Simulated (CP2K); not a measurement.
# C2H4AlFO (SMILES C=C[O][AlH][F]) at revPBE-D3(BJ)/TZV2P-MOLOPT-PBE-GTH (core potential)

What is the energy change on altering one bond length of C2H4AlFO at revPBE-D3(BJ)/TZV2P-MOLOPT-PBE-GTH (core potential)? 

Program for the calculation: CP2K 2026.2.

**1. Starting point**

The species is C2H4AlFO (9 atoms), meant as a singlet with charge 0. SMILES: `C=C[O][AlH][F]`. Geometry: relaxed at PBE0-D4/def2-TZVP. This is one conformer, not always the lowest.

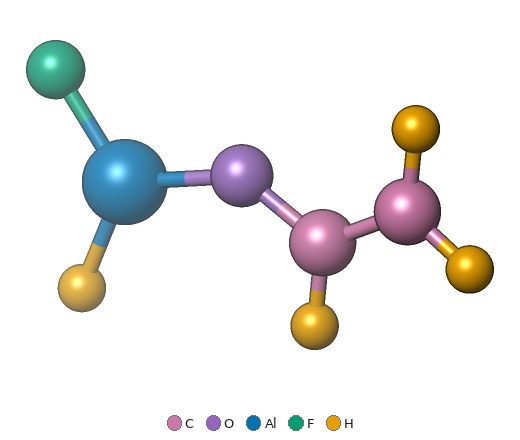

Viewed from a chosen angle; carbon pink, oxygen purple, aluminium blue, fluorine teal, hydrogen amber.

**2. A single-point energy at revPBE-D3(BJ)/TZV2P-MOLOPT-PBE-GTH (core potential)**

Input file qs.inp:

```
&GLOBAL
  PROJECT_NAME qs
  RUN_TYPE ENERGY
  PRINT_LEVEL MEDIUM
&END
&FORCE_EVAL
  METHOD Quickstep
  &DFT
    BASIS_SET_FILE_NAME BASIS_MOLOPT_UZH
    POTENTIAL_FILE_NAME POTENTIAL_UZH
    &QS
      METHOD GPW
      EPS_DEFAULT 1.0E-10
    &END
    &MGRID
      CUTOFF 400
      REL_CUTOFF 50
      NGRIDS 4
    &END
    &POISSON
      PERIODIC NONE
      POISSON_SOLVER MULTIPOLE
    &END
    &SCF
      SCF_GUESS ATOMIC
      EPS_SCF 1.0E-06
      MAX_SCF 100
      ADDED_MOS 10
      &DIAGONALIZATION
        ALGORITHM STANDARD
      &END
      &MIXING
        METHOD BROYDEN_MIXING
        ALPHA 0.3
        NBUFFER 8
      &END
    &END
    &XC
      &XC_FUNCTIONAL
        &PBE
          PARAMETRIZATION REVPBE
        &END
      &END
      &VDW_POTENTIAL
        POTENTIAL_TYPE PAIR_POTENTIAL
        &PAIR_POTENTIAL
          TYPE DFTD3(BJ)
          PARAMETER_FILE_NAME dftd3.dat
          REFERENCE_FUNCTIONAL revPBE
          R_CUTOFF 15
        &END
      &END
    &END
    &PRINT
      &MOMENTS
        PERIODIC F
        REFERENCE COM
        MAX_MOMENT 1
      &END
      &MO ON
        ENERGIES T
        OCCUPATION_NUMBERS T
        NDIGITS 6
        &EACH
          QS_SCF 0
        &END
        ADD_LAST NUMERIC
      &END
      &HIRSHFELD OFF
      &END
    &END
  &END
  &SUBSYS
    &CELL
      ABC 12.6 9.1 11.4
      PERIODIC NONE
    &END
    &COORD
      C     -1.562000    -0.360100     1.103900
      C     -0.728000    -0.312900     0.075500
      O      0.490300     0.256500     0.139600
      Al     1.800800     0.519300    -0.884800
      F      3.087600     1.301600    -0.235000
      H     -1.297700     0.065300     2.064100
      H     -2.527700    -0.832200     0.988500
      H     -0.999000    -0.743100    -0.888800
      H      1.824300     0.059200    -2.380300
    &END
    &TOPOLOGY
      &CENTER_COORDINATES
      &END
    &END
    &KIND C
      BASIS_SET TZV2P-MOLOPT-PBE-GTH-q4
      POTENTIAL GTH-PBE-q4
    &END
    &KIND O
      BASIS_SET TZV2P-MOLOPT-PBE-GTH-q6
      POTENTIAL GTH-PBE-q6
    &END
    &KIND Al
      BASIS_SET TZV2P-MOLOPT-PBE-GTH-q3
      POTENTIAL GTH-PBE-q3
    &END
    &KIND F
      BASIS_SET TZV2P-MOLOPT-PBE-GTH-q7
      POTENTIAL GTH-PBE-q7
    &END
    &KIND H
      BASIS_SET TZV2P-MOLOPT-PBE-GTH-q1
      POTENTIAL GTH-PBE-q1
    &END
  &END
&END
```

Run with:

```
$ OMP_NUM_THREADS=1 cp2k.psmp -i qs.inp -o qs.out
```

The program printed:

```text
CP2K| version string:                                       CP2K version 2026.2
[...]
 GLOBAL| Method name                                                        CP2K
[...]
 GLOBAL| Run type                                                         ENERGY
[...]
 DFT| Spin restricted Kohn-Sham (RKS) calculation                            RKS
 DFT| Multiplicity                                                             1
[...]
 DFT| Charge                                                                   0
[...]
 FUNCTIONAL| PBE:
[...]
 QS| Method:                                                                 GPW
[...]
 QS| Density cutoff [a.u.]:                                                200.0
[...]
 QS| Relative density cutoff [a.u.]:                                        25.0
[...]
                             - Atoms:                                          9
[...]
                             - Spherical basis functions:                    201
[...]
 Number of electrons:                                                         28
[...]
     1 NoMix/Diag. 0.30E+00    2.1     1.64953037       -55.7049341026 -5.57E+01
[...]
    26 Broy./Diag. 0.30E+00    2.6     0.00000053       -56.2253486502 -7.61E-07
  *** SCF run converged in    26 steps ***
[...]
  Overlap energy of the core charge distribution:               0.00000222351202
  Self energy of the core charge distribution:               -143.82536665213419
  Core Hamiltonian energy:                                     41.75233578501919
  Hartree energy:                                              59.86361069338428
  Exchange-correlation energy:                                -14.00257806317202
  Dispersion energy:                                           -0.01335263684378
  Total energy:                                               -56.22534865023451
[...]
                     Mulliken Population Analysis
 #  Atom  Element  Kind  Atomic population                           Net charge
       1     C        1          4.007903                             -0.007903
       2     C        1          3.560166                              0.439834
       3     O        2          6.687587                             -0.687587
       4     Al       3          2.035805                              0.964195
       5     F        4          7.480576                             -0.480576
       6     H        5          1.016841                             -0.016841
       7     H        5          1.024634                             -0.024634
       8     H        5          1.074768                             -0.074768
       9     H        5          1.111720                             -0.111720
 # Total charge                             28.000000                 -0.000000
[...]
  Dipole moment [Debye]
    X= -0.8088617E+00 Y= -0.7729008E+00 Z= -0.1265150E+01  Total=      1.6888572
 ENERGY| Total FORCE_EVAL ( QS ) energy [hartree]            -56.225348650234508
[...]
```

Run time: 67 s. Hardware: 1 thread of Arm Neoverse V1, shared host; peak memory 1.9 GiB.

**3. The distorted shape**

Input file mol.inp:

```
&FORCE_EVAL
  METHOD QS
  &DFT
    BASIS_SET_FILE_NAME BASIS_MOLOPT_UZH
    POTENTIAL_FILE_NAME POTENTIAL_UZH
    CHARGE 0
    MULTIPLICITY 1
    &QS
      METHOD GPW
      EPS_DEFAULT 1.0E-10
    &END QS
    # plane-wave cutoff in Ry
    &MGRID
      CUTOFF 400
      REL_CUTOFF 50
      NGRIDS 4
    &END MGRID
    &POISSON
      PERIODIC NONE
      POISSON_SOLVER MULTIPOLE
    &END POISSON
    &SCF
      SCF_GUESS ATOMIC
      EPS_SCF 1.0E-06
      MAX_SCF 80
      ADDED_MOS 5
      &DIAGONALIZATION
        ALGORITHM STANDARD
      &END DIAGONALIZATION
      &MIXING
        METHOD PULAY_MIXING
        ALPHA 0.3
        NBUFFER 4
      &END MIXING
    &END SCF
    # functional
    &XC
      &XC_FUNCTIONAL
        &PBE
          PARAMETRIZATION REVPBE
        &END PBE
      &END XC_FUNCTIONAL
      &VDW_POTENTIAL
        POTENTIAL_TYPE PAIR_POTENTIAL
        &PAIR_POTENTIAL
          TYPE DFTD3(BJ)
          PARAMETER_FILE_NAME dftd3.dat
          REFERENCE_FUNCTIONAL revPBE
          R_CUTOFF 15
        &END PAIR_POTENTIAL
      &END VDW_POTENTIAL
    &END XC
    # extra output
    &PRINT
      &MOMENTS
        PERIODIC F
        REFERENCE COM
        MAX_MOMENT 1
      &END MOMENTS
      &MO ON
        ENERGIES T
        OCCUPATION_NUMBERS T
        NDIGITS 6
        &EACH
          QS_SCF 0
        &END EACH
        ADD_LAST NUMERIC
      &END MO
      &HIRSHFELD OFF
      &END HIRSHFELD
    &END PRINT
  &END DFT
  # structure
  &SUBSYS
    # vacuum box
    &CELL
      ABC [angstrom] 12.6 9.1 11.9
      PERIODIC NONE
    &END CELL
    &COORD
      C     -1.694140    -0.572784     0.623836
      C     -0.860140    -0.525584    -0.404564
      O      0.358160     0.043816    -0.340464
      Al     1.668660     0.306616    -1.364864
      F      2.955460     1.088916    -0.715064
      H     -1.297700     0.065300     2.064100
      H     -2.659840    -1.044884     0.508436
      H     -1.131140    -0.955784    -1.368864
      H      1.692160    -0.153484    -2.860364
    &END COORD
    &TOPOLOGY
      &CENTER_COORDINATES
      &END CENTER_COORDINATES
    &END TOPOLOGY
    &KIND C
      BASIS_SET TZV2P-MOLOPT-PBE-GTH-q4
      POTENTIAL GTH-PBE-q4
    &END KIND
    &KIND O
      BASIS_SET TZV2P-MOLOPT-PBE-GTH-q6
      POTENTIAL GTH-PBE-q6
    &END KIND
    &KIND Al
      BASIS_SET TZV2P-MOLOPT-PBE-GTH-q3
      POTENTIAL GTH-PBE-q3
    &END KIND
    &KIND F
      BASIS_SET TZV2P-MOLOPT-PBE-GTH-q7
      POTENTIAL GTH-PBE-q7
    &END KIND
    &KIND H
      BASIS_SET TZV2P-MOLOPT-PBE-GTH-q1
      POTENTIAL GTH-PBE-q1
    &END KIND
  &END SUBSYS
&END FORCE_EVAL
&GLOBAL
  PROJECT_NAME mol
  RUN_TYPE ENERGY
  PRINT_LEVEL MEDIUM
&END GLOBAL
```

Run with:

```
$ OMP_NUM_THREADS=1 cp2k.psmp mol.inp > mol.out
```

The program printed (excerpt; [...] marks lines left out):

```text
CP2K| version string:                                       CP2K version 2026.2
[...]
 GLOBAL| Method name                                                        CP2K
[...]
 GLOBAL| Run type                                                         ENERGY
[...]
 DFT| Spin restricted Kohn-Sham (RKS) calculation                            RKS
 DFT| Multiplicity                                                             1
[...]
 DFT| Charge                                                                   0
[...]
 FUNCTIONAL| PBE:
[...]
 QS| Method:                                                                 GPW
[...]
 QS| Density cutoff [a.u.]:                                                200.0
[...]
 QS| Relative density cutoff [a.u.]:                                        25.0
[...]
                             - Atoms:                                          9
[...]
                             - Spherical basis functions:                    201
[...]
 Number of electrons:                                                         28
[...]
     1 NoMix/Diag. 0.30E+00    2.0     1.64716525       -55.6377202884 -5.56E+01
[...]
    30 Pulay/Diag. 0.30E+00    2.4     0.00000083       -56.1512762749  5.65E-07
  *** SCF run converged in    30 steps ***
[...]
  Overlap energy of the core charge distribution:               0.00000183506390
  Self energy of the core charge distribution:               -143.82536665213419
  Core Hamiltonian energy:                                     41.43191000659263
  Hartree energy:                                              60.12667232173746
  Exchange-correlation energy:                                -13.87037526473560
  Dispersion energy:                                           -0.01411852144188
  Total energy:                                               -56.15127627491768
[...]
                     Mulliken Population Analysis
 #  Atom  Element  Kind  Atomic population                           Net charge
       1     C        1          4.029492                             -0.029492
       2     C        1          3.626247                              0.373753
       3     O        2          6.673321                             -0.673321
[...]
  Dipole moment [Debye]
    X= -0.8015738E+00 Y= -0.8854288E+00 Z= -0.1617779E+01  Total=      2.0108988
 ENERGY| Total FORCE_EVAL ( QS ) energy [hartree]            -56.151276274917684
[...]
```

Wall time 71 s (1 thread of Arm Neoverse V1, shared host); peak memory 1.5 GiB.

**4. Outcome**

At revPBE-D3(BJ)/TZV2P-MOLOPT-PBE-GTH (core potential):

| quantity | value |
| --- | --- |
| first shape: total energy | -56.22535 Eh |
| first shape: dipole moment | 1.69 D |
| first shape: HOMO energy | -5.73 eV |
| first shape: LUMO energy | -1.46 eV |
| first shape: HOMO–LUMO gap | 4.27 eV |
| first shape: dispersion energy | -35.06 kJ/mol |
| distorted shape: total energy | -56.15128 Eh |
| distorted shape: dipole moment | 2.01 D |
| distorted shape: HOMO energy | -5.84 eV |
| distorted shape: LUMO energy | -1.50 eV |
| distorted shape: HOMO–LUMO gap | 4.34 eV |
| distorted shape: dispersion energy | -37.07 kJ/mol |
| energy change with the C1–H6 bond stretched from 1.083 to 1.624 Å | 2.016 eV |

What this shows: With the C1–H6 bond stretched from 1.083 to 1.624 Å the energy rises by 2.02 eV (194 kJ/mol). The first shape isn't relaxed at this level, so the change isn't measured from a minimum.
